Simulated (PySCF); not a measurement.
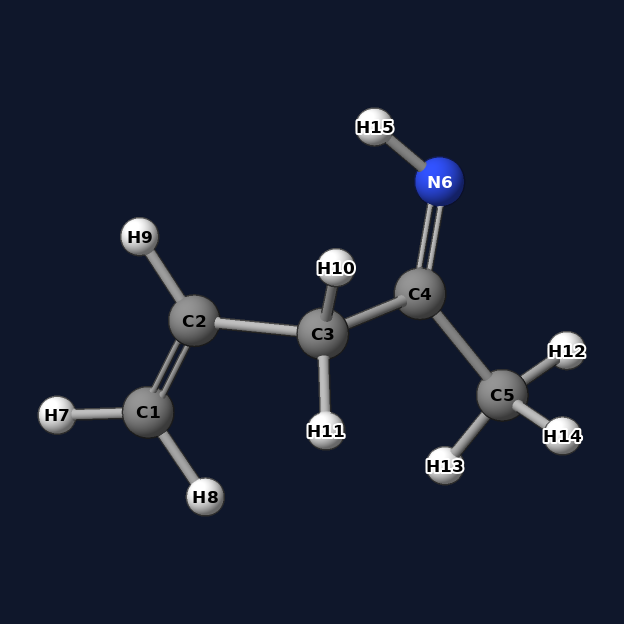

The questions are on isotropic NMR shieldings of the C atoms. Geometry: a frame of a GFN2-xTB molecular-dynamics simulation, not a minimum. Level of theory: GIAO PBE0/pcSseg-1 NMR shielding, non-relativistic, gas phase (PySCF 2.14.0).

List the isotropic NMR shieldings of the C atoms.

```json
{"atom": "C1", "σ (ppm)": "59.0"}
{"atom": "C2", "σ (ppm)": "41.8"}
{"atom": "C3", "σ (ppm)": "139.6"}
{"atom": "C4", "σ (ppm)": "11.2"}
{"atom": "C5", "σ (ppm)": "153.6"}
```

The PBE0/pcSseg-1 NMR shielding run behind this (15 atoms in its input) took 8.2 s of wall time on one thread of AMD EPYC 9R45, with a peak memory of 0.73 GiB. The host was shared with other jobs.
